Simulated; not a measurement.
# Stack of 1T-ZrSe2 under TaGe2As4, shifted by a third of the diagonal in a perpendicular field

What dipole does a perpendicular field induce in the stack of 1T-ZrSe2 under TaGe2As4, shifted by a third of the diagonal? A positive field points along +c.

Calculated with an electronic-structure code; plane-wave DFT, PBE-D4, built-in PAW.

## Step 1: Set-up

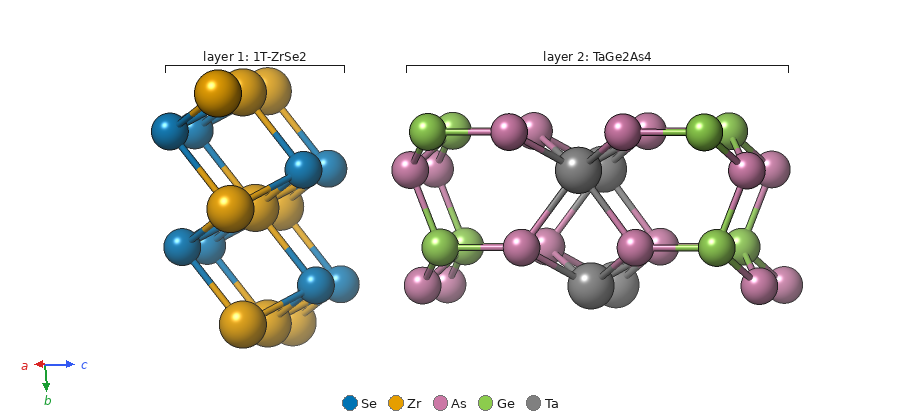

The cell as given, from the side, with the c axis across the page (selenium blue, zirconium orange, arsenic pink, germanium green, tantalum grey). 2×2×1 cells are drawn. Some periodic images of atoms are drawn too.

The cell holds 10 atoms: 2 Se, 1 Zr, 4 As, 2 Ge and 1 Ta. Cell: a = 3.765 Å, b = 3.765 Å, c = 63.237 Å, α = 90.0°, β = 90.0°, γ = 120.0°. Regions: layer 1: 1T-ZrSe2, 3 atoms (2 Se and 1 Zr); layer 2: TaGe2As4, 7 atoms (4 As, 2 Ge and 1 Ta). Vacuum lies along c.

## Step 2: Relaxation

The starting cell is a guess, so the in-plane lattice and the atoms are relaxed first, with the slab cut off from its images along the normal.

input.yaml

```yaml
crystal:
  lattice:
    - [3.765, 0.0, 0.0]
    - [-1.8825, 3.2605856452, 0.0]
    - [0.0, 0.0, 63.2365610899]
  atoms:
    - { symbol: Se, position: [0.6666666667, 0.3333333333, 0.3724111431] }
    - { symbol: Zr, position: [0.0, 0.0, 0.399795192] }
    - { symbol: Se, position: [0.3333333333, 0.6666666667, 0.427179241] }
    - { symbol: As, position: [0.3333333333, 0.6666666667, 0.4754108327] }
    - { symbol: Ge, position: [0.6666666667, 0.3333333333, 0.4890579798] }
    - { symbol: As, position: [0.6666666667, 0.3333333333, 0.5257456168] }
    - { symbol: Ta, position: [0.3333333333, 0.6666666667, 0.5514998448], spin: 1.0 }
    - { symbol: As, position: [0.6666666667, 0.3333333333, 0.5772540728] }
    - { symbol: Ge, position: [0.6666666667, 0.3333333333, 0.6139417099] }
    - { symbol: As, position: [0.3333333333, 0.6666666667, 0.6275888569] }
  periodic: [true, true, false]
magnetization:
  spin_polarized: true
kpoints:
  mp_grid: { grid: [12, 12, 1] }
hamiltonian:
  xc: pbe
  dispersion: d4
scf:
  occupations: { method: fermi_dirac, width: 0.05 }
  convergence: { dr2_threshold: 1.0e-09 }
relax:
  f_tol: 0.004
  max_steps: 90
  cell: {}
output:
  write_potential: true
  write_density: true
  volumetric_format: npy
```

Launch:

```
$ dft run input.yaml --threads 4 --pin off --max-ram 12288MiB --backend cpu --events-out ev --progress --plain --runs-dir out
```

Numbers of over 12 decimals in the logs are rounded to 6 here.

What it wrote:

```text
Warning: relax.cell: scf.convergence.dr2_threshold = 1e-9 eV is looser than the 1.46387202171e-10 eV advised for a relaxation that steers and ends on the stress (1e-10 eV for each atom of the cell: 10, times the square of relax.cell.stress_2d_tol = 0.05 N/m over 26.1 Å (the atoms' height at the walk's start and 5 Å past either face), 1.913e-2 GPa, over a crystal's default 0.05). What an SCF threshold leaves in a stress goes as its square root, and in the free energy as the threshold itself, and one threshold admits the most on a small cell: [figures from the program's tests cut] Set scf.convergence.dr2_threshold to 1.46387202171e-10 eV or tighter. [rest of the remark cut]
Engine: dft, x86_64-unknown-linux-gnu
Pseudopotentials: kind: paw
Pseudopotential: Se, paw, valence charge 16, recommended cutoff 420 eV (normal), Se.paw
Pseudopotential: Zr, paw, valence charge 12, recommended cutoff 420 eV (normal), Zr.paw
Pseudopotential: As, paw, valence charge 15, recommended cutoff 420 eV (normal), As.paw
Pseudopotential: Ge, paw, valence charge 14, recommended cutoff 420 eV (normal), Ge.paw
Pseudopotential: Ta, paw, valence charge 13, recommended cutoff 420 eV (normal), Ta.paw
Functional definition: PBE
  parameter kappa = 0.804
  parameter beta = 0.066725
  exchange = pbe_x(kappa = kappa, mu = beta*pi^2/3)
  correlation = pbe_c(beta = beta)
Crystal: 10 atoms, lattice volume = 776.299 Å³
Basis set: ecut = 420 eV, 15259 PW (Γ), exchange–correlation on 54×54×864 points (8 copies of the dense FFT grid, shifted against one another)
Bands: 88, of which v1, the nominal top of the filled ones, is band 73 counted from 1 (72 counted from 0)
Symmetry: 6 space group operations
Space group: P3m1 (ITA 156), of the structure as read, at distance tolerance 9.2e-5 Å
Magnetic group: BNS 156.49 (UNI 1279), of the structure as read, at distance tolerance 9.2e-5 Å
k-points: 19 of 144 (time reversal used)
Non-local potential: Se, projectors of the file, l = 0: 2, l = 1: 2, l = 2: 3, l = 3: 1
Non-local potential: Zr, projectors of the file, l = 0: 3, l = 1: 2, l = 2: 2, l = 3: 2
Non-local potential: As, projectors of the file, l = 0: 2, l = 1: 2, l = 2: 3, l = 3: 1
Non-local potential: Ge, projectors of the file, l = 0: 2, l = 1: 2, l = 2: 3, l = 3: 1
Non-local potential: Ta, projectors of the file, l = 0: 3, l = 1: 2, l = 2: 2, l = 3: 1
PAW form: soft (Blöchl's): semilocal exchange-correlation on the pseudo side does not see the compensation charge
PAW one-centre angular grid: Se, 590 points (default); XC on 64 Gauss nodes
PAW one-centre angular grid: Zr, 590 points (default); XC on 64 Gauss nodes
PAW one-centre angular grid: As, 590 points (default); XC on 64 Gauss nodes
PAW one-centre angular grid: Ge, 590 points (default); XC on 64 Gauss nodes
PAW one-centre angular grid: Ta, 590 points (default); XC on 64 Gauss nodes
Initial density: superposition of atomic densities (neutral atoms: chi_scale 0, normalization atom)
Starting moments: Σ|m| = 1 μB on 1 of 10 sites
Initial wavefunctions: pseudopotential atomic-orbital guess
Functional: x = pbe(κ = 0.804, μ = 0.219515), c = pbe(β = 0.066725)
SCF iter   1: F=—  HF=-53076.264842 eV  |F-HF|=—  |Δ(HF+E_count)|=         —  Δρ=1.06e-2 (↑1.06e-2 ↓1.02e-2)  dr2=5.37e0  dr2_m=2.82e-2  M=0.584 μB ∫|m|=0.774 μB  β_m=0.30  ethr=3.10e-3  ⟨swp⟩=10.1  Hψ=15414  notcnv=0  defer=39
Mixer restart at iter 1: flushing history
preconditioner: auto → LDOS  [metal: Δε(μ)=0.037 eV  Ē_g=8.531 eV  σ=0.050 eV  W_gap=0.18  n_scr=130 (ndim 8)  ℏωp=9.3 eV  f_vac=0.687  D(μ)=1.80/eV (n_scr^D=12)]
spin=Collinear: LDOS preconditioning applied to the charge; magnetization (m = ρ↑ − ρ↓) channel mixes plain (no charge-response kernel on spin).
SCF iter   2: F=—  HF=-53075.283393 eV  |F-HF|=—  |Δ(HF+E_count)|=   9.81e-1  Δρ=6.62e-3 (↑6.62e-3 ↓6.26e-3)  dr2=1.49e0  dr2_m=1.63e-2  M=0.559 μB ∫|m|=0.736 μB  β_m=0.43  ethr=3.10e-3  ⟨swp⟩=2.6  Hψ=5011  notcnv=0  defer=269
SCF iter   3: F=—  HF=-53075.093457 eV  |F-HF|=—  |Δ(HF+E_count)|=   1.90e-1  Δρ=3.13e-3 (↑3.13e-3 ↓2.92e-3)  dr2=5.28e-1  dr2_m=5.54e-3  M=0.505 μB ∫|m|=0.662 μB  β_m=0.43  ethr=1.03e-3  ⟨swp⟩=3.1  Hψ=5608  notcnv=0  defer=268
SCF iter   4: F=—  HF=-53075.069645 eV  |F-HF|=—  |Δ(HF+E_count)|=   2.38e-2  Δρ=1.62e-3 (↑1.62e-3 ↓1.46e-3)  dr2=1.66e-1  dr2_m=2.73e-3  M=0.464 μB ∫|m|=0.609 μB  β_m=0.46  ethr=3.64e-4  ⟨swp⟩=3.3  Hψ=5227  notcnv=0  defer=245
SCF iter   5: F=—  HF=-53075.085567 eV  |F-HF|=—  |Δ(HF+E_count)|=         —  Δρ=1.15e-3 (↑1.15e-3 ↓1.00e-3)  dr2=6.63e-3  dr2_m=6.56e-3  M=0.313 μB ∫|m|=0.417 μB  β_m=0.46  ethr=1.14e-4  ⟨swp⟩=2.5  Hψ=4376  notcnv=0  defer=245
SCF iter   6: F=—  HF=-53075.087989 eV  |F-HF|=—  |Δ(HF+E_count)|=   2.42e-3  Δρ=7.33e-4 (↑7.33e-4 ↓6.92e-4)  dr2=7.62e-4  dr2_m=3.30e-3  M=0.273 μB ∫|m|=0.360 μB  β_m=0.73  ethr=4.57e-6  ⟨swp⟩=3.0  Hψ=6107  notcnv=0  defer=245
SCF iter   7: F=—  HF=-53075.091587 eV  |F-HF|=—  |Δ(HF+E_count)|=   3.60e-3  Δρ=3.66e-4 (↑3.66e-4 ↓3.53e-4)  dr2=5.71e-4  dr2_m=8.86e-4  M=0.183 μB ∫|m|=0.235 μB  β_m=0.77  ethr=5.26e-7  ⟨swp⟩=3.4  Hψ=7157  notcnv=0  defer=245
SCF iter   8: F=—  HF=-53075.092678 eV  |F-HF|=—  |Δ(HF+E_count)|=   1.09e-3  Δρ=2.09e-4 (↑1.98e-4 ↓2.09e-4)  dr2=4.81e-4  dr2_m=2.81e-4  M=0.123 μB ∫|m|=0.155 μB  β_m=0.88  ethr=3.94e-7  ⟨swp⟩=3.0  Hψ=7237  notcnv=0  defer=243
SCF iter   9: F=—  HF=-53075.093343 eV  |F-HF|=—  |Δ(HF+E_count)|=   6.65e-4  Δρ=1.30e-4 (↑1.30e-4 ↓1.30e-4)  dr2=4.57e-4  dr2_m=1.01e-4  M=0.078 μB ∫|m|=0.097 μB  β_m=0.86  ethr=3.32e-7  ⟨swp⟩=3.0  Hψ=6915  notcnv=0  defer=243
SCF iter  10: F=—  HF=-53075.093693 eV  |F-HF|=—  |Δ(HF+E_count)|=   3.50e-4  Δρ=4.37e-5 (↑4.37e-5 ↓3.67e-5)  dr2=1.91e-4  dr2_m=3.25e-6  M=0.014 μB ∫|m|=0.016 μB  β_m=0.72  ethr=3.15e-7  ⟨swp⟩=3.0  Hψ=7032  notcnv=0  defer=240
SCF iter  11: F=—  HF=-53075.093668 eV  |F-HF|=—  |Δ(HF+E_count)|=   2.48e-5  Δρ=2.54e-5 (↑2.54e-5 ↓2.02e-5)  dr2=1.16e-5  dr2_m=3.34e-6  M=0.015 μB ∫|m|=0.017 μB  β_m=0.73  ethr=1.32e-7  ⟨swp⟩=3.0  Hψ=4868  notcnv=0  defer=240
SCF iter  12: F=—  HF=-53075.093681 eV  |F-HF|=—  |Δ(HF+E_count)|=   1.31e-5  Δρ=1.20e-5 (↑1.20e-5 ↓8.76e-6)  dr2=4.42e-6  dr2_m=5.96e-7  M=0.006 μB ∫|m|=0.006 μB  β_m=0.67  ethr=8.03e-9  ⟨swp⟩=3.6  Hψ=7255  notcnv=0  defer=240
SCF iter  13: F=—  HF=-53075.093683 eV  |F-HF|=—  |Δ(HF+E_count)|=   2.15e-6  Δρ=5.90e-6 (↑5.90e-6 ↓4.40e-6)  dr2=7.51e-7  dr2_m=1.58e-7  M=0.003 μB ∫|m|=0.003 μB  β_m=0.69  ethr=3.05e-9  ⟨swp⟩=3.0  Hψ=6172  notcnv=0  defer=240
[...]
iter 1 solved again at ethr=8.34e-7 eV; its pass at ethr=3.10e-3 eV (dr2=1.21e-3 eV) is discarded
SCF iter   1: F=—  HF=-53076.530683 eV  |F-HF|=—  |Δ(HF+E_count)|=         —  Δρ=5.20e-6 (↑5.19e-6 ↓5.20e-6)  dr2=1.61e-7  dr2_m=4.30e-11  M=-0.000 μB ∫|m|=0.000 μB  β_m=0.65  ethr=8.34e-7  ⟨swp⟩=6.5  Hψ=28140  notcnv=0
eigensolver tolerance schedule: the retry pair's looser diagonalisation over-reported the residual by 7506.84 of it (diagonalisation noise at an unbounded share of the residual, at the tolerance the schedule requests for it); recorded, not acted on — ethr = c·dr2/N_el stays at c = 1.0e-1
spin=Collinear: LDOS preconditioning applied to the charge; magnetization (m = ρ↑ − ρ↓) channel mixes plain (no charge-response kernel on spin).
SCF iter   2: F=—  HF=-53076.530908 eV  |F-HF|=—  |Δ(HF+E_count)|=   2.26e-4  Δρ=2.74e-6 (↑2.74e-6 ↓2.73e-6)  dr2=1.36e-7  dr2_m=2.37e-11  M=-0.000 μB ∫|m|=0.000 μB  β_m=0.45  ethr=1.11e-10  ⟨swp⟩=5.8  Hψ=11834  notcnv=0
SCF iter   3: F=—  HF=-53076.530908 eV  |F-HF|=—  |Δ(HF+E_count)|=   2.38e-8  Δρ=1.53e-6 (↑1.53e-6 ↓1.53e-6)  dr2=2.37e-8  dr2_m=2.67e-11  M=-0.000 μB ∫|m|=0.000 μB  β_m=0.56  ethr=9.35e-11  ⟨swp⟩=2.3  Hψ=5690  notcnv=0
SCF iter   4: F=—  HF=-53076.530908 eV  |F-HF|=—  |Δ(HF+E_count)|=   2.02e-8  Δρ=5.67e-7 (↑5.64e-7 ↓5.67e-7)  dr2=2.16e-8  dr2_m=1.81e-11  M=-0.000 μB ∫|m|=0.000 μB  β_m=0.48  ethr=1.63e-11  ⟨swp⟩=3.0  Hψ=6947  notcnv=0
SCF iter   5: F=—  HF=-53076.530908 eV  |F-HF|=—  |Δ(HF+E_count)|=  6.18e-10  Δρ=1.40e-7 (↑1.34e-7 ↓1.40e-7)  dr2=1.17e-9  dr2_m=1.46e-11  M=-0.000 μB ∫|m|=0.000 μB  β_m=0.48  ethr=1.49e-11  ⟨swp⟩=3.0  Hψ=5020  notcnv=0
SCF iter   6: F=-53076.530908 eV  HF=-53076.530908 eV  |F-HF|=1.15e-9  |Δ(HF+E_count)|=   1.94e-9  Δρ=7.04e-8 (↑6.77e-8 ↓7.04e-8)  dr2=3.09e-10  dr2_m=5.47e-12  M=-0.000 μB ∫|m|=0.000 μB  ethr=1.00e-12  ⟨swp⟩=11.9  Hψ=25073  notcnv=0
the starting moments were not kept: the SCF closed with an absolute magnetisation of 4.2e-5 μB, where they sum to 1 μB in size (1 site). That is at most 0.1 of that sum. Measured as dr2_m measures the in/out step, that magnetisation stands 1.9e-10 eV from none, at or under the dr2_threshold of 1.0e-9 eV: it is no larger than a step whose dr2_m would equal this threshold.
SCF 8 converged in 6 iterations: F = -53076.530908 eV  dr2 = 3.09e-10
relax step   8: F+E_penalty+E_count = -53076.53090808 eV  Δ(F+E_penalty+E_count) = +7.176e-4 eV  max|allowed force component| = 1.631e-3 eV/Å  Δτ_max = 0.0000 Å  P = -0.004 N/m  Ω = 759.951 Å³  fix = [c, alpha, beta]  reactions: c -0.000 N/m  stress off target by 4.24e-3 N/m on what of the cell is left free  SCF on the basis re-selected at this cell (its energy is not comparable with the rows above)  (6 SCF iters)
basis re-selected at this cell: Δ(F+E_penalty+E_count) = +7.176e-4 eV, ΔP = -0.003 N/m vs the last step (what re-selecting the basis moved, of the pressure what is left beyond the Pulay correction that the steps carried, after the strain that the cell walked since its last selection, with what the two solves' SCF thresholds leave and, on support functions, any second-order correction that the steps lacked; it is no measure of the basis error at this ecutwfc). The dense FFT grid was sized anew with the basis: this SCF ran on 25×25×432 points, the steps before it on 27×27×432, so part of this shift can come from that change (see relax.cell in the input reference). [rest of the remark cut]
WARN: The output density's exchange-correlation potential varies sharply where the density is thin. Do not read a vacuum level from v_tot or v_xc, or from such a field of the output density. On a cell that repeats whose density bears no net charge and no dipole along the vacuum's axis use v_es (v_loc + v_h of the components); under efield.dipole_correction with no amplitude use v_es + v_field, which holds any externa [...]
SCF converged after 6 iterations
Magnetization: -0.0000 μB (72.5000 up, 72.5000 down)
Absolute magnetization: 0.0000 μB (∫|ρ↑−ρ↓|, with the PAW one-centre terms)
Spin contamination: 0.0000 ħ² per cell (⟨S²⟩ above its minimum at these occupations)
Per-site moments (μB) at R_I (Å): [(2.240624769631606e-8, 1.106793), (-4.433796910469489e-9, 1.106793), (2.4170462275241985e-8, 1.107796), (-2.9115767497319443e-7, 1.006468), (-5.674640729230759e-7, 1.006468), (5.938571317097013e-7, 1.008944), (-1.8813534275969594e-5, 1.079124), (5.435759973664486e-7, 1.006419), (-5.683675203383319e-7, 1.006419), (-3.138140501432093e-7, 1.006553)]
Free energy (F): -53076.530908 eV
Harris-Foulkes:  -53076.530908 eV  (|F-HF|=1.15e-9)
Internal energy: -53076.506068 eV  (E = F + TS)
E sigma→0 (E₀):  -53076.518488 eV
Entropy (-TS):   -0.024840 eV (-2.484 meV/atom)
Fermi energy:    -5.094195 eV
--- Per-component energies (eV) ---
  E_band       = -4436.800118
  E_kinetic    = 1571.583762
  E_local      = -1497342.964093  (includes V_loc(G=0)·N_el)
  E_nonlocal   = -2944.725858
  E_hartree    = 747384.296441
  E_xc         = -1057.562281
  E_vxc        = -1038.707608  (∫ρ·V_xc dr)
  E_paw        = -26552.258234  (= ΣΔE_a)
  E_vpaw       = 549.424657  (= ΣTr[D̂ρ^β])
  E_aug_tail   = -0.000434  (compensation charges beyond the density's cutoff)
  E_ewald      = 725868.269357
  E_disp       = -3.144729  (pairwise vdW)
  E_smearing   = -0.024840  (= −TS)
  E_closure    = -0.000000  (closes the sum)
  Σ components = -53076.530908   (vs F -53076.530908, Δ=0.00e0)
--- Forces (eV/Å), atoms counted from 1 ---
  atom   1  Se     0.00000000    -0.00000000    -0.00011556
  atom   2  Zr     0.00000000     0.00000000     0.00006856
  atom   3  Se     0.00000000     0.00000000    -0.00039911
  atom   4  As     0.00000000     0.00000000     0.00053446
  atom   5  Ge    -0.00000000     0.00000000    -0.00159658
  atom   6  As     0.00000000     0.00000000     0.00146233
  atom   7  Ta     0.00000000     0.00000000     0.00011803
  atom   8  As    -0.00000000     0.00000000    -0.00163040
  atom   9  Ge    -0.00000000     0.00000000     0.00121051
  atom  10  As     0.00000000     0.00000000     0.00035161
  max |Σ_I F_I| component: 3.85e-6 eV/Å
--- 2D stress c σ (N/m, compression-positive) ---
       -0.004242       0.000000      -0.000000
        0.000000      -0.004242       0.000000
       -0.000000       0.000000      -0.000000
  P = ½ c Tr σ = -0.0042 N/m
--- Band table (eV; the first three rows and the last of 38) ---
  k-point 0 ↑: bands = [... 69 lower, -5.3517, -5.3049, -5.3049, -4.6436, -4.2142, -4.2142, -3.7294, -3.3678, ... 11 higher]
  k-point 1 ↑: bands = [... 69 lower, -5.5919, -5.5595, -5.4854, -4.6005, -4.1504, -3.9231, -3.5504, -2.8141, ... 11 higher]
  k-point 2 ↑: bands = [... 69 lower, -6.0072, -5.8389, -5.6980, -4.7568, -4.3067, -3.4501, -3.2935, -2.9319, ... 11 higher]
  k-point 18 ↓: bands = [... 69 lower, -7.3504, -6.5793, -5.8928, -4.3853, -4.0119, -3.7087, -3.3587, -2.9884, ... 11 higher]
  the weakly bound empty levels are not read free of the cell's end (no_gap_told)
--- Relaxed structure (7 steps of the walk, 7 accepted, 1 SCFs on fresh bases) ---
  F+E_penalty+E_count = -53076.53090808 eV   max|allowed force component| = 1.631e-3 eV/Å   (the final SCF, on the basis selected at the relaxed cell)
  cell:  # Å, volume = 759.9513 Å³
    - [3.725147, 0, 0]
    - [-1.862574, 3.226072, 0]
    - [0, 0, 63.2365610899]
  atoms:
    - { symbol: Se, position: [0.666667, 0.333333, 0.367786] }
    - { symbol: Zr, position: [-4.020267318303258e-17, -2.22044604925839e-17, 0.393155] }
    - { symbol: Se, position: [0.333333, 0.666667, 0.418588] }
    - { symbol: As, position: [0.333333, 0.666667, 0.473865] }
    - { symbol: Ge, position: [0.666667, 0.333333, 0.492086] }
    - { symbol: As, position: [0.666667, 0.333333, 0.530765] }
    - { symbol: Ta, position: [0.333333, 0.666667, 0.554317] }
    - { symbol: As, position: [0.666667, 0.333333, 0.577977] }
    - { symbol: Ge, position: [0.666667, 0.333333, 0.616559] }
    - { symbol: As, position: [0.333333, 0.666667, 0.634787] }
```

Run time: 8.2 min. Hardware: 4 threads of AMD EPYC 9R14 (Zen 4), shared host; peak memory 3.2 GiB; 32 min of CPU time.

Relaxation path:

```tsv
step	energy less that of the first step (eV)	largest force component (eV/Å)	volume (Å³)
1	0.0000	2.9797	776.30
2	-1.2900	0.5252	766.74
3	-1.4071	0.1427	758.58
4	-1.4337	0.1200	761.65
5	-1.4371	0.0909	759.29
6	-1.4379	0.0133	759.95
7	-1.4379	0.0017	759.95
8*	-1.4372	0.0016	759.95
```

Relaxation steps marked * repeat the geometry before them on a plane-wave basis chosen anew for their cell, so energy and pressure can jump there.

The run keeps the 6 symmetry operations that it works with, so distortions that break them were not tested.

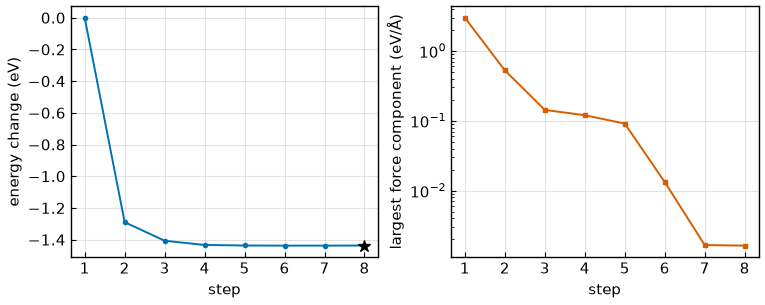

Energy and largest force along the relaxation. Stars mark steps on a basis chosen anew.

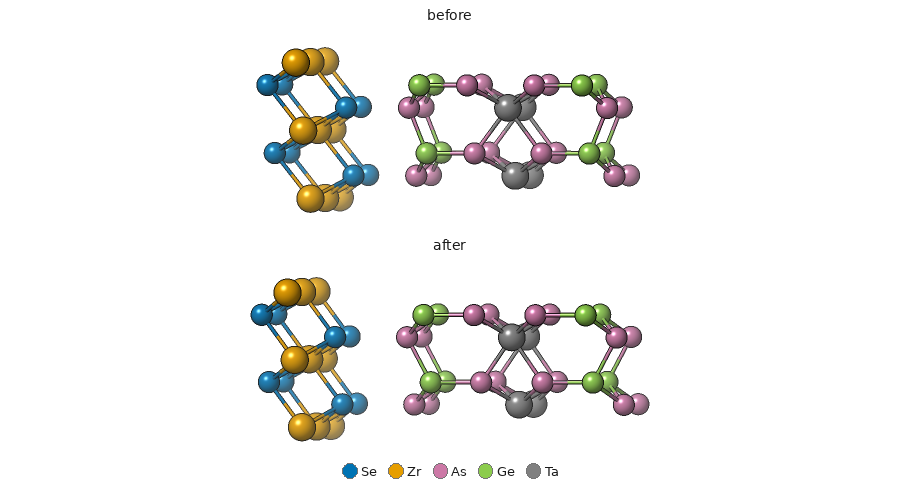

Before and after, at one scale.

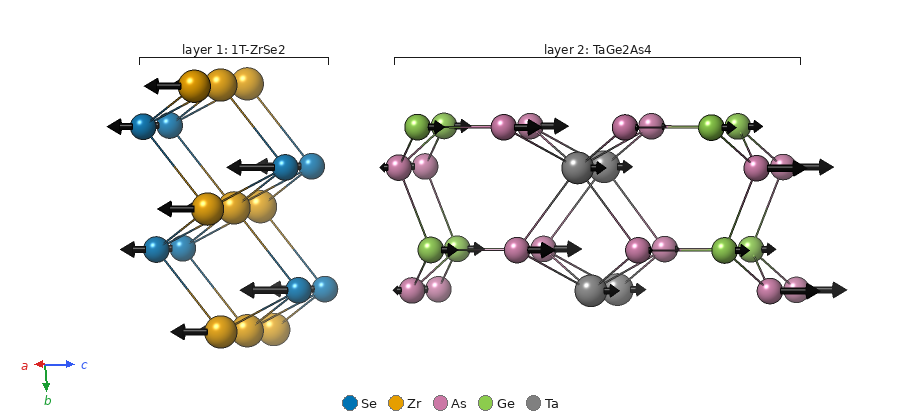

Displacements in the relaxation, exaggerated, measured against the changing cell; the longest in the cell stands for 0.54 Å. 2×2×1 cells are drawn. Some periodic images of atoms are drawn too.

```tsv
cell as run	before	after	change
a (Å)	3.765	3.725	-1.1 %
b (Å)	3.765	3.725	-1.1 %
```

The atoms that moved most (Å, along periodic axes as changes of fractional coordinates times the final cell, across vacuum about the mean position):

```tsv
atom	dx	dy	dz	length
Se3	0.000	0.000	-0.543	0.543
As10	0.000	0.000	0.455	0.455
Zr2	0.000	0.000	-0.420	0.420
As6	0.000	0.000	0.317	0.317
Se1	0.000	0.000	-0.292	0.292
Ge5	0.000	0.000	0.191	0.191
Ta7	0.000	0.000	0.178	0.178
Ge9	0.000	0.000	0.166	0.166
```

This step gave:

```yaml
energy_at_zero_smearing: -53076.5185 eV
```

The lattice constant a goes from 3.765 to 3.725 Å.

(Part 1 of 3 ends here.)

[Logs are printed without paths, hosts, clocks, repeated set-up lines and the standing remarks that a program may print on its own settings, such as how far it seeks lower states.]

[Hosts, paths, dates, database ids (printed as entryN), source tags and the programs' standing remarks are cut or masked in the printed files.]

[Maps of the electrostatic potential energy from the program leave out the sawtooth potential of an applied field or a dipole correction, so their vacuum need not be flat; planar profiles and work functions include it.]
